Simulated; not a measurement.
WH$_{7}$O$_{2}$F: geometry relaxation (part 1 of 2)

WH$_{7}$O$_{2}$F, computed with RKS CAM-B3LYP/def2-SVP.

The input holds or restrains some coordinates. It belongs to a series of runs on one base structure; here: pulled along the bonds that form and break, towards end A.

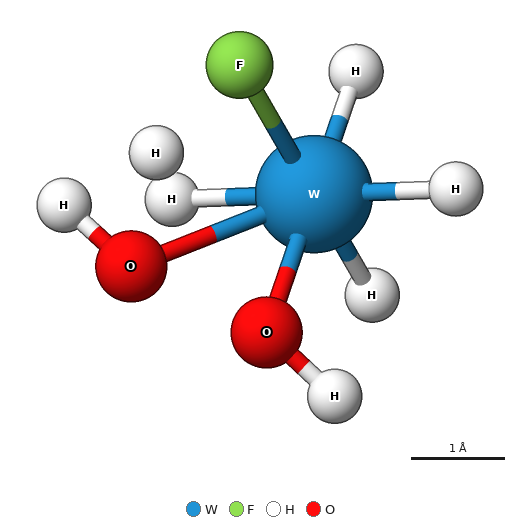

Figure 1. The starting structure (ball-and-stick view, seen at a tilt). Sticks mark near contacts. Bond lengths as drawn: F–W 2.20 Å, H–O 1.01 Å, H–W 1.72 Å and O–W 1.94 to 2.24 Å.

## Input
```yaml
crystal:
  periodic: [false, false, false]
  atoms:
    - { symbol: W, position_ang: [0.0, 0.0, 0.0] }
    - { symbol: F, position_ang: [0.0, 0.0, 2.2] }
    - { symbol: H, position_ang: [1.72, 0.0, 0.0] }
    - { symbol: O, position_ang: [0.0, 1.94, 0.0] }
    - { symbol: H, position_ang: [-0.6343, 2.2771, -0.71] }
    - { symbol: H, position_ang: [-1.72, 0.0, 0.0] }
    - { symbol: H, position_ang: [0.0, -1.72, 0.0] }
    - { symbol: H, position_ang: [0.0, 0.0, -1.72] }
    - { symbol: O, position_ang: [1.4721, 1.5335, 0.7063] }
    - { symbol: H, position_ang: [2.2027, 1.0805, 1.2365] }
    - { symbol: H, position_ang: [0.8771, 0.9137, 1.8599] }
basis:
  gaussian: { orbitals: def2-SVP }
hamiltonian:
  xc: cam_b3lyp
relax:
  f_tol: 0.15
  max_steps: 25
  restrain:
    - { distance: [0, 8], at: 3.14, k: 30.0 }
    - { distance: [10, 1], at: 2.12, k: 30.0 }
    - { distance: [0, 1], at: 1.85, k: 30.0 }
    - { distance: [10, 8], at: 1.01, k: 30.0 }
output:
  orbitals: {}
```

Machine: 4 threads of Intel Xeon @ 2.60GHz (Ice Lake), 24 GiB of memory available, shared host.

Launched with:
```bash
dft run input.yaml --threads 4 --pin off --max-ram 5120MiB --backend cpu --events-out ev --progress --plain --runs-dir out
```

## What the program printed
```
The last accepted step is kept in [file] (removed where the run ends without a failure and the disk answers)
Engine: dft, x86_64-unknown-linux-gnu
Functional definition: CAM-B3LYP
  parameter alpha = 0.19
  parameter beta = 0.46
  parameter omega = 0.33/bohr
  parameter ac = 0.81
  exchange = (1 - alpha - beta)*b88_x + beta*b88_x_sr(omega) + alpha*exact_x + beta*exact_x_lr(omega)
  correlation = (1 - ac)*vwn5_c + ac*lyp_c
1163 factors; integrals over basis functions are off by at most 4.4e-4 eV
333 factors; integrals over basis functions are off by at most 1.0e-6 eV
mean field evaluation 1: about -8721.1373 eV, gradient 7.7e1 eV
mean field evaluation 2: about -8530.6589 eV, gradient 2.9e2 eV
mean field evaluation 4: about -8732.3775 eV, gradient 1.5e1 eV
mean field evaluation 8: about -8732.7516 eV, gradient 5.7e-1 eV
mean field evaluation 16: about -8732.8091 eV, gradient 6.4e-3 eV
mean field evaluation 32: about -8732.4741 eV, gradient 3.1e0 eV
mean field -8732.80912589 eV, -320.9248160658 hartree, gradient 5.9e-5 eV, S^2 0.000000; 2 other end points of the search recorded, 0 dependent functions left out
the calculation of the forces begins
reference -8732.80927816 eV, -320.9248216615 hartree; 23, 23 occupied and 86, 86 virtual orbitals, 1163 factors
relax step   1: F+E_penalty+E_count = -8732.80912589 eV  Δ(F+E_penalty+E_count) = +0.000e0 eV  max|allowed force component| = 1.060e1 eV/Å  E_restraint = 26.54757322 eV  max|allowed force component, restraints' pulls added| = 2.708e1 eV/Å  Δτ_max = 0.0000 Å  (89 SCF iters, accepted)
  distance W 0 - O 8 = 2.2400 Å
  distance H 10 - F 1 = 1.3114 Å
  distance W 0 - F 1 = 2.2000 Å
  distance H 10 - O 8 = 1.4384 Å
these checks for a lower state are left out or cut short: starts, cluster_reference, orbital_swaps, neighbouring_geometries, increment
1163 factors; integrals over basis functions are off by at most 4.6e-4 eV
333 factors; integrals over basis functions are off by at most 1.1e-6 eV
mean field -8734.63658053 eV, -320.9919737852 hartree, gradient 2.3e-5 eV, S^2 0.000000; 0 other end points of the search recorded, 0 dependent functions left out
[... from here on the field's lines of each further geometry are left out, up to the last ...]
relax step   2: F+E_penalty+E_count = -8734.63658053 eV  Δ(F+E_penalty+E_count) = -1.827e0 eV  max|allowed force component| = 7.502e0 eV/Å  E_restraint = 12.63746322 eV  max|allowed force component, restraints' pulls added| = 1.800e1 eV/Å  Δτ_max = 0.1947 Å  (64 SCF iters, accepted)
relax step   3: F+E_penalty+E_count = -8736.52492858 eV  Δ(F+E_penalty+E_count) = -1.888e0 eV  max|allowed force component| = 7.230e0 eV/Å  E_restraint = 4.41486411 eV  max|allowed force component, restraints' pulls added| = 9.146e0 eV/Å  Δτ_max = 0.1949 Å  (56 SCF iters, accepted)
relax step   4: F+E_penalty+E_count = -8737.99530296 eV  Δ(F+E_penalty+E_count) = -1.470e0 eV  max|allowed force component| = 6.048e0 eV/Å  E_restraint = 1.19940846 eV  max|allowed force component, restraints' pulls added| = 6.391e0 eV/Å  Δτ_max = 0.1948 Å  (51 SCF iters, accepted)
relax step   5: F+E_penalty+E_count = -8739.33476224 eV  Δ(F+E_penalty+E_count) = -1.339e0 eV  max|allowed force component| = 3.252e0 eV/Å  E_restraint = 0.25070604 eV  max|allowed force component, restraints' pulls added| = 2.755e0 eV/Å  Δτ_max = 0.1948 Å  (46 SCF iters, accepted)
relax step   6: F+E_penalty+E_count = -8740.76126574 eV  Δ(F+E_penalty+E_count) = -1.427e0 eV  max|allowed force component| = 2.218e0 eV/Å  E_restraint = 0.05656778 eV  max|allowed force component, restraints' pulls added| = 1.160e0 eV/Å  Δτ_max = 0.1945 Å  (43 SCF iters, accepted)
relax step   7: F+E_penalty+E_count = -8741.46929241 eV  Δ(F+E_penalty+E_count) = -7.080e-1 eV  max|allowed force component| = 1.478e0 eV/Å  E_restraint = 0.03512482 eV  max|allowed force component, restraints' pulls added| = 1.059e0 eV/Å  Δτ_max = 0.1958 Å  (42 SCF iters, accepted)
relax step   8: F+E_penalty+E_count = -8741.80473681 eV  Δ(F+E_penalty+E_count) = -3.354e-1 eV  max|allowed force component| = 1.287e0 eV/Å  E_restraint = 0.03222521 eV  max|allowed force component, restraints' pulls added| = 7.273e-1 eV/Å  Δτ_max = 0.1991 Å  (42 SCF iters, accepted)
relax step   9: F+E_penalty+E_count = -8741.97242887 eV  Δ(F+E_penalty+E_count) = -1.677e-1 eV  max|allowed force component| = 1.207e0 eV/Å  E_restraint = 0.02239004 eV  max|allowed force component, restraints' pulls added| = 7.217e-1 eV/Å  Δτ_max = 0.2000 Å  (40 SCF iters, accepted)
relax step  10: F+E_penalty+E_count = -8742.09481073 eV  Δ(F+E_penalty+E_count) = -1.224e-1 eV  max|allowed force component| = 1.074e0 eV/Å  E_restraint = 0.02575937 eV  max|allowed force component, restraints' pulls added| = 4.409e-1 eV/Å  Δτ_max = 0.1991 Å  (42 SCF iters, accepted)
relax step  11: F+E_penalty+E_count = -8742.15701841 eV  Δ(F+E_penalty+E_count) = -6.221e-2 eV  max|allowed force component| = 1.274e0 eV/Å  E_restraint = 0.03654396 eV  max|allowed force component, restraints' pulls added| = 8.181e-1 eV/Å  Δτ_max = 0.1924 Å  (40 SCF iters, accepted)
relax step  12: F+E_penalty+E_count = -8742.18162220 eV  Δ(F+E_penalty+E_count) = -2.460e-2 eV  max|allowed force component| = 9.080e-1 eV/Å  E_restraint = 0.02946874 eV  max|allowed force component, restraints' pulls added| = 2.309e-1 eV/Å  Δτ_max = 0.2000 Å  (42 SCF iters, accepted)
relax step  13: F+E_penalty+E_count = -8742.19879765 eV  Δ(F+E_penalty+E_count) = -1.718e-2 eV  max|allowed force component| = 8.545e-1 eV/Å  E_restraint = 0.02908258 eV  max|allowed force component, restraints' pulls added| = 3.171e-1 eV/Å  Δτ_max = 0.1997 Å  (41 SCF iters, accepted)
relax step  14: F+E_penalty+E_count = -8742.19370130 eV  Δ(F+E_penalty+E_count) = +5.096e-3 eV  max|allowed force component| = 8.325e-1 eV/Å  E_restraint = 0.02714473 eV  max|allowed force component, restraints' pulls added| = 1.698e-1 eV/Å  Δτ_max = 0.1050 Å  (37 SCF iters, rejected (line search))
the calculation of the forces begins
reference -8742.21328089 eV, -321.2704123878 hartree; 23, 23 occupied and 86, 86 virtual orbitals, 1158 factors
relax step  15: F+E_penalty+E_count = -8742.21312811 eV  Δ(F+E_penalty+E_count) = -1.433e-2 eV  max|allowed force component| = 8.634e-1 eV/Å  E_restraint = 0.02898771 eV  max|allowed force component, restraints' pulls added| = 7.562e-2 eV/Å  Δτ_max = 0.0525 Å  (38 SCF iters, accepted)
  distance W 0 - O 8 = 3.1196 Å
  distance H 10 - F 1 = 2.1222 Å
  distance W 0 - F 1 = 1.8806 Å
  distance H 10 - O 8 = 0.9861 Å
1158 factors; integrals over basis functions are off by at most 6.3e-4 eV
333 factors; integrals over basis functions are off by at most 1.4e-6 eV
mean field evaluation 160: about -8742.2131 eV, gradient 2.5e-3 eV
```

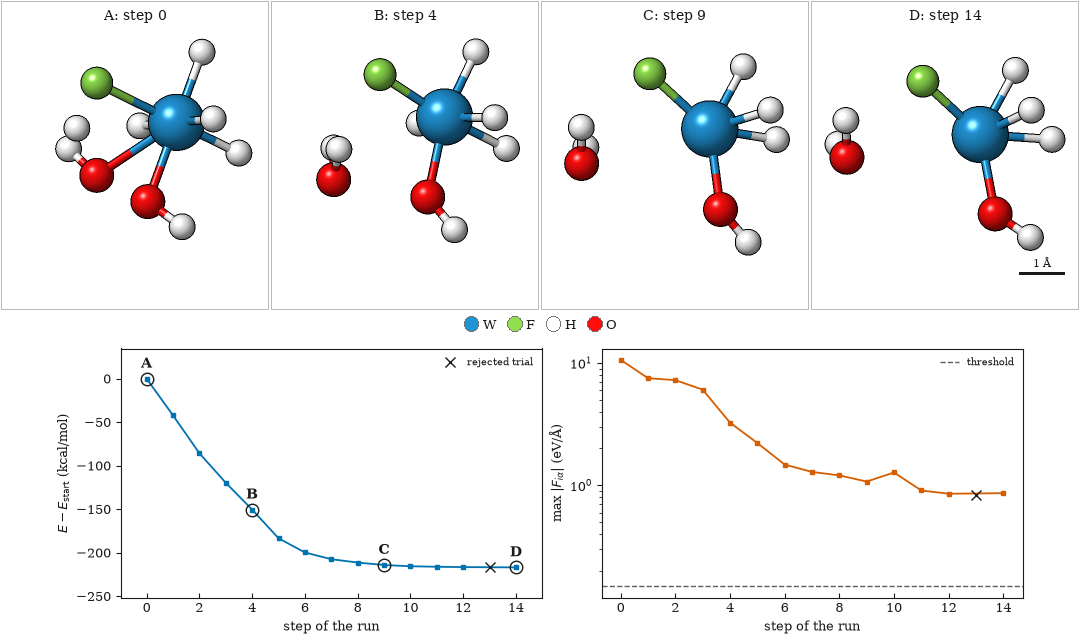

Figure 2. Frames of the restrained relaxation (ball-and-stick view, seen at a tilt) above the curves, on which the letters mark them (the first geometry is step 0 here and step 1 in the log).

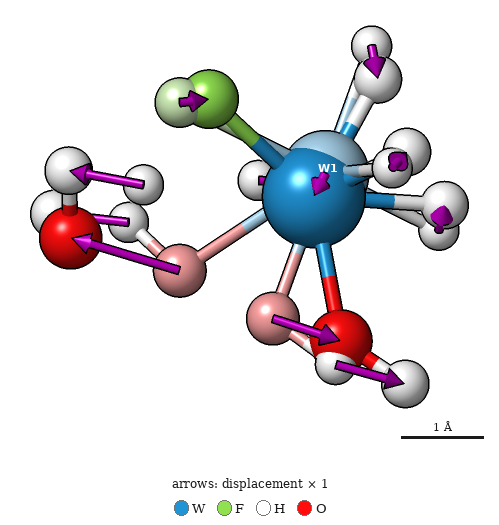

Figure 3. Start (faint) and end (solid) with the displacements as pink arrows, at true length (ball-and-stick view, seen at a tilt). The two geometries are laid on each other by the best rigid fit. Over 14 geometry steps the energy falls by 216.9 kcal/mol. Largest force component: 11 eV/Å at the start, 0.86 eV/Å at the end. The line search rejected the trial step at point 13 (counted from 0) and went back. The atom that moves furthest after the best rigid fit is O9 (1.40 Å). Largest moves by element: O 1.40 Å, H 0.97 Å, F 0.38 Å, W 0.34 Å. Distances before and after: W1–O9 2.240 → 3.120 Å, O9–H11 1.438 → 0.986 Å, W1–F2 2.200 → 1.881 Å, W1–O4 1.940 → 1.874 Å. New bonds form: O9–H11 (1.44 → 0.99 Å). Bonds break: W1–O9 (2.24 → 3.12 Å). Among the angles that change: H3–W1–H6 180.0° → 120.2°, F2–W1–O4 90.0° → 129.3°, O4–W1–H7 180.0° → 141.7°. (Atoms are counted from 1 in the order of the input.)

```
mean field -8742.21312811 eV, -321.2704067732 hartree, gradient 1.1e-5 eV, S^2 0.000000; 1 other end points of the search recorded, 0 dependent functions left out
the calculation of the forces begins
reference -8742.21328089 eV, -321.2704123878 hartree; 23, 23 occupied and 86, 86 virtual orbitals, 1158 factors
Total energy: -8742.21328089 eV, -321.2704123878 hartree
Atom 0 at    -0.053178     0.319009     0.083584 Å, force     0.473913     0.464896    -0.532296 eV/Å
Atom 1 at    -0.008790    -0.174260     1.897823 Å, force    -0.056685    -0.259082     0.863356 eV/Å
Atom 2 at     1.263563    -0.277772    -0.796716 Å, force    -0.034097     0.020497    -0.010958 eV/Å
Atom 3 at    -0.609583     1.930404    -0.693766 Å, force    -0.004442     0.001041    -0.005704 eV/Å
Atom 4 at    -1.143304     2.172279    -1.460915 Å, force     0.024202    -0.011838     0.031027 eV/Å
Atom 5 at    -1.559817    -0.343001    -0.116127 Å, force    -0.044865    -0.008661    -0.015366 eV/Å
Atom 6 at    -0.167758    -1.341967    -0.107612 Å, force     0.031942     0.030928     0.012142 eV/Å
Atom 7 at    -0.472383    -0.238546    -1.435972 Å, force    -0.024934    -0.014496    -0.017324 eV/Å
Atom 8 at     2.087272     1.666424     1.909736 Å, force    -0.742635    -0.761790     0.087068 eV/Å
Atom 9 at     2.961349     1.272401     1.781642 Å, force    -0.044320     0.017766     0.005575 eV/Å
Atom 10 at     1.620229     1.039829     2.511022 Å, force     0.421921     0.520740    -0.417520 eV/Å
Dipole moment:     0.217127     0.299025     0.018458 e Å
```

## Trajectory as extended XYZ (Å, eV, eV/Å), 15 frames, from step=1 to step=15
```
11
Properties=species:S:1:pos:R:3:forces:R:3 step=1 energy=-8732.80913
W     0.0000    0.0000    0.0000    1.6388   6.1361   3.0503
F     0.0000    0.0000    2.2000    1.6899   1.4481  -1.7956
H     1.7200    0.0000    0.0000    1.4782  -2.7622  -1.2158
O     0.0000    1.9400    0.0000  -10.5954   2.2194  -7.0108
H    -0.6343    2.2771   -0.7100    0.0818   0.2055   0.9949
H    -1.7200    0.0000    0.0000   -1.0758  -1.4913  -0.6115
H     0.0000   -1.7200    0.0000   -0.2530  -0.6448  -0.3711
H     0.0000    0.0000   -1.7200    0.0106  -0.1224   0.2910
O     1.4721    1.5335    0.7063    6.8650  -6.0600   8.2579
H     2.2027    1.0805    1.2365    1.2244   0.9365  -0.8054
H     0.8771    0.9137    1.8599   -1.0646   0.1351  -0.7840
11
Properties=species:S:1:pos:R:3:forces:R:3 step=2 energy=-8734.63658
W    -0.0972   -0.0516    0.0405    3.8065   7.5024   5.7641
F    -0.0697   -0.0754    2.1359    0.5775   0.1014  -2.1696
H     1.7270   -0.0275   -0.0107    0.1504  -1.9034  -1.9066
O    -0.0563    1.9345   -0.0349   -5.6151  -1.1401  -3.9110
H    -0.6506    2.2875   -0.7181   -0.3248   0.5763  -0.0640
H    -1.7407   -0.0184   -0.0071   -2.2323  -1.3446  -1.7493
H    -0.0042   -1.7318   -0.0040   -0.2020  -1.2087  -0.6754
H    -0.0007   -0.0021   -1.7131   -0.1642  -0.3430   0.6999
O     1.5784    1.6063    0.8523    0.2607  -4.8629   6.4635
H     2.2546    1.0732    1.2553    3.0484   0.0389  -0.0135
H     0.9770    1.0301    1.7765    0.6950   2.5838  -2.4381
11
Properties=species:S:1:pos:R:3:forces:R:3 step=3 energy=-8736.52493
W    -0.1685   -0.0813    0.1149    4.6902   7.2303   4.6502
F    -0.1500   -0.1671    2.0800    0.2174  -0.4410  -1.4035
H     1.7186   -0.0433   -0.0433   -0.9623  -1.4677  -1.7399
O    -0.0959    1.9037   -0.0632   -3.2198  -2.7290  -1.5629
H    -0.6567    2.2956   -0.7268   -0.4703   0.7701  -0.8801
H    -1.7776   -0.0340   -0.0417   -2.4449  -1.0574  -2.1554
H    -0.0062   -1.7501   -0.0157   -0.1584  -1.0715  -0.8622
H    -0.0049   -0.0088   -1.6968   -0.3525  -0.5835   1.2352
O     1.6589    1.6694    0.9885   -1.3116  -2.3369   3.8656
H     2.3087    1.0651    1.2617    3.8063  -0.8622  -0.0142
H     1.0912    1.1756    1.7151    0.2059   2.5486  -1.1330
```

Time and hardware: the CAM-B3LYP/def2-SVP relaxation behind this (11 atoms in its input) took 29 s (wall time) on 4 threads of Intel Xeon at 2.6 GHz (Ice Lake). The machine was shared with other jobs. The program was a development build.
